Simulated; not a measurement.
**C2H6AlCl: geometry relaxation (part 2 of 2)**

The same run, continued: C2H6AlCl; RKS PBE0-D4/def2-TZVP.

Geometry of the input (Å):
```
Al -1.4403  1.3841  0.5380
C  -0.4861  2.7432  1.5557
C  -2.1759  1.6064  -1.2525
Cl -2.2566  -0.2295  1.6850
H  0.1220  2.3001  2.3486
H  0.1662  3.3502  0.9216
H  -1.1968  3.4236  2.0374
H  -2.4757  0.6571  -1.7034
H  -3.0706  2.2375  -1.2145
H  -1.4666  2.0958  -1.9263
```

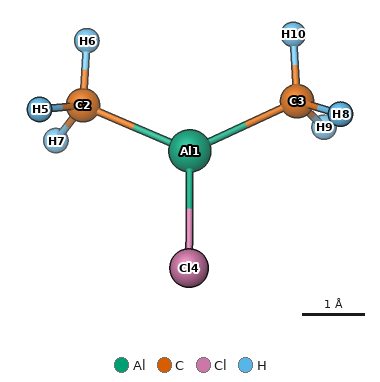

The geometry at step 15 of the log (ball-and-stick view, seen at a tilt; atoms are numbered from 1 in the order of the input).

### Trajectory as extended XYZ, continued
```
10
Properties=species:S:1:pos:R:3:forces:R:3 step=6 energy=-21285.60553
Al   -1.5854    1.4562    0.5942    0.0029   0.0099  -0.0063
C    -0.4884    2.7408    1.5516   -0.0151   0.0238   0.0265
C    -2.1762    1.6100   -1.2490   -0.0323   0.0121  -0.0073
Cl   -2.2538   -0.2268    1.6824   -0.0052  -0.0139   0.0091
H     0.1599    2.2549    2.2849    0.0010  -0.0017  -0.0055
H     0.1313    3.3414    0.8809    0.0025  -0.0009  -0.0044
H    -1.1293    3.4355    2.1080    0.0161  -0.0167  -0.0120
H    -2.3849    0.6353   -1.6957    0.0045   0.0001   0.0008
H    -3.1068    2.1889   -1.2941    0.0206  -0.0134  -0.0002
H    -1.4466    2.1324   -1.8736    0.0051   0.0008  -0.0008
10
Properties=species:S:1:pos:R:3:forces:R:3 step=7 energy=-21285.60551 accepted=F
Al   -1.5914    1.4609    0.5960   -0.0038   0.0037   0.0032
C    -0.4894    2.7427    1.5531    0.0504  -0.0526  -0.0584
C    -2.1775    1.6108   -1.2498    0.0785  -0.0328   0.0002
Cl   -2.2659   -0.2193    1.6869   -0.0008  -0.0020   0.0012
H     0.1702    2.2489    2.2710   -0.0071   0.0034   0.0095
H     0.1233    3.3455    0.8772   -0.0156   0.0053   0.0108
H    -1.1229    3.4297    2.1214   -0.0249   0.0435   0.0372
H    -2.3694    0.6327   -1.6968   -0.0113   0.0019   0.0016
H    -3.1113    2.1785   -1.3002   -0.0483   0.0264  -0.0135
H    -1.4461    2.1383   -1.8691   -0.0170   0.0033   0.0082
10
Properties=species:S:1:pos:R:3:forces:R:3 step=8 energy=-21285.60566
Al   -1.5895    1.4592    0.5954    0.0004  -0.0001   0.0001
C    -0.4888    2.7417    1.5526    0.0003   0.0005   0.0003
C    -2.1770    1.6102   -1.2497   -0.0001  -0.0002  -0.0006
Cl   -2.2582   -0.2245    1.6845   -0.0013   0.0002   0.0006
H     0.1643    2.2517    2.2789   -0.0003  -0.0006  -0.0023
H     0.1275    3.3433    0.8794   -0.0009   0.0005   0.0000
H    -1.1247    3.4342    2.1155    0.0011  -0.0004   0.0014
H    -2.3783    0.6337   -1.6960    0.0015   0.0005   0.0010
H    -3.1093    2.1842   -1.2995   -0.0005  -0.0008  -0.0011
H    -1.4464    2.1348   -1.8714   -0.0002   0.0004   0.0006
10
Properties=species:S:1:pos:R:3:forces:R:3 step=9 energy=-21285.60574
Al   -1.5932    1.4618    0.5967   -0.0065   0.0043   0.0021
C    -0.4888    2.7423    1.5528    0.0086  -0.0094  -0.0096
C    -2.1768    1.6101   -1.2502    0.0149  -0.0065   0.0000
Cl   -2.2683   -0.2184    1.6878    0.0004   0.0029  -0.0009
H     0.1726    2.2472    2.2683   -0.0023   0.0046  -0.0001
H     0.1204    3.3485    0.8770   -0.0034   0.0007   0.0043
H    -1.1196    3.4297    2.1270   -0.0011  -0.0002   0.0036
H    -2.3676    0.6314   -1.6966   -0.0022   0.0039  -0.0002
H    -3.1130    2.1767   -1.3050   -0.0033  -0.0004   0.0002
H    -1.4462    2.1393   -1.8683   -0.0051   0.0002   0.0006
10
Properties=species:S:1:pos:R:3:forces:R:3 step=10 energy=-21285.60585
Al   -1.6063    1.4719    0.6003    0.0109  -0.0102  -0.0004
C    -0.4873    2.7425    1.5532    0.0204  -0.0111  -0.0115
C    -2.1746    1.6085   -1.2525    0.0277  -0.0125   0.0002
Cl   -2.2960   -0.1987    1.6977   -0.0037   0.0094  -0.0024
H     0.1968    2.2354    2.2399   -0.0208   0.0178  -0.0126
H     0.1010    3.3648    0.8729   -0.0132  -0.0048   0.0183
H    -1.1059    3.4135    2.1591    0.0073  -0.0027   0.0024
H    -2.3393    0.6248   -1.6993   -0.0054   0.0142   0.0054
H    -3.1217    2.1548   -1.3187   -0.0095   0.0013  -0.0045
H    -1.4470    2.1511   -1.8629   -0.0136  -0.0014   0.0050
10
Properties=species:S:1:pos:R:3:forces:R:3 step=11 energy=-21285.60597
Al   -1.6097    1.4757    0.6008   -0.0138   0.0014   0.0089
C    -0.4852    2.7421    1.5528    0.0375  -0.0042   0.0124
C    -2.1716    1.6065   -1.2544    0.0262  -0.0212  -0.0121
Cl   -2.3250   -0.1785    1.7070    0.0019   0.0086  -0.0050
H     0.2183    2.2281    2.2162   -0.0402   0.0369  -0.0319
H     0.0838    3.3813    0.8710   -0.0186  -0.0130   0.0328
H    -1.0966    3.3964    2.1856    0.0236  -0.0264  -0.0211
H    -2.3164    0.6198   -1.7030   -0.0036   0.0287   0.0097
H    -3.1286    2.1354   -1.3264    0.0059  -0.0062   0.0027
H    -1.4495    2.1619   -1.8600   -0.0190  -0.0046   0.0037
10
Properties=species:S:1:pos:R:3:forces:R:3 step=12 energy=-21285.60618
Al   -1.6109    1.4769    0.6012   -0.0074   0.0000   0.0030
C    -0.4837    2.7415    1.5519    0.0201   0.0048   0.0179
C    -2.1694    1.6053   -1.2549    0.0082  -0.0110  -0.0105
Cl   -2.3349   -0.1719    1.7095    0.0016   0.0081  -0.0031
H     0.2248    2.2273    2.2089   -0.0268   0.0246  -0.0225
H     0.0789    3.3876    0.8720   -0.0134  -0.0112   0.0219
H    -1.0943    3.3890    2.1923    0.0209  -0.0234  -0.0195
H    -2.3102    0.6187   -1.7042   -0.0016   0.0196   0.0070
H    -3.1295    2.1292   -1.3265    0.0107  -0.0081   0.0025
H    -1.4510    2.1649   -1.8605   -0.0124  -0.0034   0.0032
10
Properties=species:S:1:pos:R:3:forces:R:3 step=13 energy=-21285.60654
Al   -1.6154    1.4844    0.6002   -0.0053  -0.0076   0.0110
C    -0.4787    2.7392    1.5513    0.0001   0.0265   0.0200
C    -2.1634    1.6011   -1.2594   -0.0155   0.0069  -0.0085
Cl   -2.3735   -0.1392    1.7233    0.0018   0.0068  -0.0083
H     0.2515    2.2198    2.1789   -0.0113   0.0075  -0.0163
H     0.0586    3.4114    0.8768   -0.0059  -0.0111   0.0141
H    -1.0825    3.3597    2.2243    0.0188  -0.0205  -0.0220
H    -2.2806    0.6126   -1.7107    0.0046   0.0072   0.0040
H    -3.1373    2.0996   -1.3320    0.0171  -0.0095   0.0022
H    -1.4591    2.1800   -1.8630   -0.0046  -0.0061   0.0037
10
Properties=species:S:1:pos:R:3:forces:R:3 step=14 energy=-21285.60661
Al   -1.6257    1.4954    0.6034   -0.0013  -0.0242  -0.0039
C    -0.4736    2.7392    1.5503   -0.0069   0.0465   0.0614
C    -2.1577    1.5969   -1.2616   -0.0403   0.0190  -0.0172
Cl   -2.4205   -0.1082    1.7309    0.0090   0.0186  -0.0047
H     0.2823    2.2102    2.1401   -0.0287   0.0241  -0.0313
H     0.0353    3.4378    0.8796   -0.0173  -0.0321   0.0270
H    -1.0644    3.3308    2.2617    0.0477  -0.0391  -0.0490
H    -2.2425    0.6048   -1.7135    0.0078   0.0193   0.0110
H    -3.1470    2.0648   -1.3410    0.0395  -0.0196  -0.0010
H    -1.4667    2.1968   -1.8602   -0.0095  -0.0125   0.0076
10
Properties=species:S:1:pos:R:3:forces:R:3 step=15 energy=-21285.60678
Al   -1.6255    1.4940    0.6024   -0.0014  -0.0044   0.0068
C    -0.4750    2.7383    1.5507   -0.0009   0.0381   0.0367
C    -2.1581    1.5979   -1.2624   -0.0278   0.0088  -0.0113
Cl   -2.4170   -0.1065    1.7355    0.0026   0.0071  -0.0084
H     0.2811    2.2095    2.1396   -0.0187   0.0142  -0.0202
H     0.0341    3.4361    0.8799   -0.0109  -0.0210   0.0187
H    -1.0644    3.3305    2.2616    0.0313  -0.0304  -0.0350
H    -2.2426    0.6059   -1.7140    0.0040   0.0105   0.0039
H    -3.1467    2.0661   -1.3429    0.0270  -0.0145   0.0012
H    -1.4663    2.1968   -1.8607   -0.0051  -0.0085   0.0075
10
Properties=species:S:1:pos:R:3:forces:R:3 step=16 energy=-21285.60696
Al   -1.6292    1.4976    0.6037   -0.0007  -0.0002   0.0014
C    -0.4749    2.7391    1.5512   -0.0015  -0.0019  -0.0008
C    -2.1582    1.5978   -1.2622   -0.0003  -0.0008  -0.0002
Cl   -2.4256   -0.1005    1.7358   -0.0003   0.0014  -0.0007
H     0.2855    2.2068    2.1297    0.0013  -0.0001   0.0000
H     0.0293    3.4390    0.8804    0.0001   0.0014   0.0004
H    -1.0577    3.3259    2.2691    0.0014   0.0006   0.0014
H    -2.2322    0.6049   -1.7130    0.0008  -0.0005  -0.0003
H    -3.1493    2.0572   -1.3470   -0.0004  -0.0007  -0.0010
H    -1.4682    2.2007   -1.8581   -0.0004   0.0007  -0.0003
10
Properties=species:S:1:pos:R:3:forces:R:3 step=17 energy=-21285.60715
Al   -1.6369    1.5056    0.6049   -0.0050   0.0026   0.0065
C    -0.4722    2.7383    1.5513    0.0032  -0.0048   0.0071
C    -2.1548    1.5955   -1.2647   -0.0060  -0.0058  -0.0040
Cl   -2.4588   -0.0734    1.7458    0.0004   0.0009  -0.0036
H     0.3064    2.1987    2.0993   -0.0080   0.0090  -0.0071
H     0.0113    3.4559    0.8839   -0.0002   0.0001   0.0056
H    -1.0418    3.3035    2.2969    0.0080  -0.0049  -0.0077
H    -2.2001    0.6006   -1.7158    0.0014   0.0100   0.0025
H    -3.1575    2.0283   -1.3563    0.0096  -0.0047  -0.0001
H    -1.4759    2.2157   -1.8557   -0.0035  -0.0025   0.0009
10
Properties=species:S:1:pos:R:3:forces:R:3 step=18 energy=-21285.60580 accepted=F
Al   -1.6629    1.5296    0.6106    0.0026  -0.0206   0.0181
C    -0.4659    2.7364    1.5517    0.0492   0.0250   0.1255
C    -2.1470    1.5905   -1.2700   -0.0758  -0.0338  -0.0566
Cl   -2.5413   -0.0076    1.7695    0.0052   0.0190  -0.0189
H     0.3573    2.1769    2.0198   -0.1275   0.1006  -0.0768
H    -0.0336    3.4966    0.8924   -0.0255  -0.0525   0.0726
H    -0.9972    3.2488    2.3672    0.0961  -0.0735  -0.1342
H    -2.1155    0.5906   -1.7205   -0.0016   0.1135   0.0444
H    -3.1785    1.9527   -1.3835    0.1195  -0.0396   0.0038
H    -1.4958    2.2540   -1.8476   -0.0421  -0.0382   0.0221
10
Properties=species:S:1:pos:R:3:forces:R:3 step=19 energy=-21285.60666 accepted=F
Al   -1.6408    1.5079    0.6101   -0.0101  -0.0432  -0.0969
C    -0.4734    2.7363    1.5471    0.0462   0.0695   0.0707
C    -2.1525    1.5959   -1.2625   -0.0193   0.0014   0.0016
Cl   -2.4597   -0.0744    1.7458   -0.0099  -0.0052   0.0133
H     0.3054    2.1985    2.0959   -0.0036  -0.0041  -0.0033
H     0.0115    3.4571    0.8838   -0.0158  -0.0174  -0.0061
H    -1.0419    3.3010    2.2940    0.0081   0.0016   0.0015
H    -2.1980    0.6019   -1.7151    0.0034   0.0007   0.0090
H    -3.1557    2.0275   -1.3545    0.0021  -0.0008  -0.0063
H    -1.4753    2.2167   -1.8550   -0.0009  -0.0026   0.0165
10
Properties=species:S:1:pos:R:3:forces:R:3 step=20 energy=-21285.60719
Al   -1.6388    1.5072    0.6057    0.0012  -0.0007   0.0004
C    -0.4719    2.7383    1.5514   -0.0016  -0.0013  -0.0006
C    -2.1548    1.5953   -1.2646   -0.0007   0.0004   0.0019
Cl   -2.4612   -0.0722    1.7454   -0.0013   0.0006  -0.0004
H     0.3076    2.1982    2.0968    0.0006  -0.0003  -0.0008
H     0.0104    3.4570    0.8846   -0.0003   0.0013   0.0007
H    -1.0394    3.3024    2.2990    0.0013   0.0005   0.0001
H    -2.1973    0.6004   -1.7155    0.0011  -0.0010   0.0000
H    -3.1581    2.0255   -1.3578   -0.0002  -0.0004  -0.0010
H    -1.4768    2.2165   -1.8552   -0.0001   0.0009  -0.0004
10
Properties=species:S:1:pos:R:3:forces:R:3 step=21 energy=-21285.60731
Al   -1.6439    1.5120    0.6075   -0.0122   0.0035  -0.0101
C    -0.4699    2.7374    1.5508    0.0083   0.0033   0.0046
C    -2.1524    1.5938   -1.2653    0.0045  -0.0006   0.0003
Cl   -2.4876   -0.0532    1.7510    0.0016  -0.0005   0.0016
H     0.3217    2.1935    2.0746    0.0033  -0.0011   0.0014
H    -0.0015    3.4682    0.8872   -0.0026  -0.0023  -0.0013
H    -1.0268    3.2869    2.3168   -0.0021  -0.0001   0.0014
H    -2.1718    0.5986   -1.7172    0.0007  -0.0014  -0.0007
H    -3.1641    2.0023   -1.3636   -0.0007  -0.0005   0.0015
H    -1.4841    2.2289   -1.8522   -0.0008  -0.0004   0.0012
10
Properties=species:S:1:pos:R:3:forces:R:3 step=22 energy=-21285.60383 accepted=F
Al   -1.6758    1.5411    0.6151   -0.0307  -0.0294   0.0154
C    -0.4610    2.7333    1.5506    0.0982   0.0498   0.1852
C    -2.1427    1.5877   -1.2707   -0.1088  -0.0575  -0.1216
Cl   -2.6007    0.0348    1.7808    0.0214   0.0331  -0.0268
H     0.3852    2.1673    1.9730   -0.1767   0.1327  -0.0932
H    -0.0559    3.5168    0.8993   -0.0373  -0.0862   0.0904
H    -0.9659    3.2176    2.4018    0.1149  -0.1012  -0.1906
H    -2.0527    0.5893   -1.7243   -0.0160   0.1982   0.0784
H    -3.1934    1.8947   -1.3970    0.2119  -0.0590   0.0175
H    -1.5174    2.2860   -1.8389   -0.0770  -0.0805   0.0452
10
Properties=species:S:1:pos:R:3:forces:R:3 step=23 energy=-21285.60713 accepted=F
Al   -1.6527    1.5191    0.6091    0.0387  -0.0304  -0.0032
C    -0.4698    2.7373    1.5518   -0.0228   0.0085  -0.0045
C    -2.1526    1.5942   -1.2660   -0.0192   0.0105   0.0036
Cl   -2.4840   -0.0532    1.7526   -0.0101   0.0072  -0.0012
H     0.3216    2.1897    2.0718    0.0008  -0.0053  -0.0015
H    -0.0025    3.4673    0.8866    0.0026   0.0043   0.0024
H    -1.0233    3.2869    2.3200    0.0061   0.0061   0.0045
H    -2.1680    0.5978   -1.7157    0.0021  -0.0012   0.0051
H    -3.1651    1.9999   -1.3688    0.0004  -0.0014  -0.0074
H    -1.4839    2.2297   -1.8518    0.0012   0.0017   0.0022
10
Properties=species:S:1:pos:R:3:forces:R:3 step=24 energy=-21285.60734
Al   -1.6466    1.5144    0.6077   -0.0005  -0.0003  -0.0005
C    -0.4695    2.7373    1.5513   -0.0010  -0.0019  -0.0022
C    -2.1522    1.5936   -1.2658    0.0020   0.0008   0.0024
Cl   -2.4911   -0.0495    1.7526   -0.0005   0.0009  -0.0002
H     0.3241    2.1918    2.0706    0.0026  -0.0016   0.0007
H    -0.0037    3.4696    0.8876    0.0006   0.0017  -0.0011
H    -1.0238    3.2844    2.3206   -0.0016   0.0016   0.0029
H    -2.1665    0.5982   -1.7173    0.0009  -0.0028  -0.0010
H    -3.1655    1.9976   -1.3659   -0.0033   0.0004  -0.0003
H    -1.4856    2.2313   -1.8516    0.0009   0.0012  -0.0008
```

### Key numbers

```json
{"quantity": "outcome", "value": "converged"}
{"quantity": "total energy", "value": "−21285.6074 eV"}
{"quantity": "mean-field energy", "value": "−21285.4546 eV"}
{"quantity": "dispersion energy", "value": "−0.1527 eV"}
{"quantity": "SCF solution under orbital rotations", "value": "stable"}
{"quantity": "largest force (length of the vector) at the end", "value": "0.004 eV/Å"}
{"quantity": "dipole moment", "value": "2.07 D"}
{"quantity": "hardware", "value": "4 CPU threads and a GPU, shared host"}
{"quantity": "wall time", "value": "55 s (CPU time 36 s; the host was busy)"}
{"quantity": "peak memory", "value": "1.6 GiB"}
```

Hardware used: one NVIDIA H100 GPU, with 4 threads of AMD EPYC 7R13. The machine and GPU were shared, and the program was a development build.
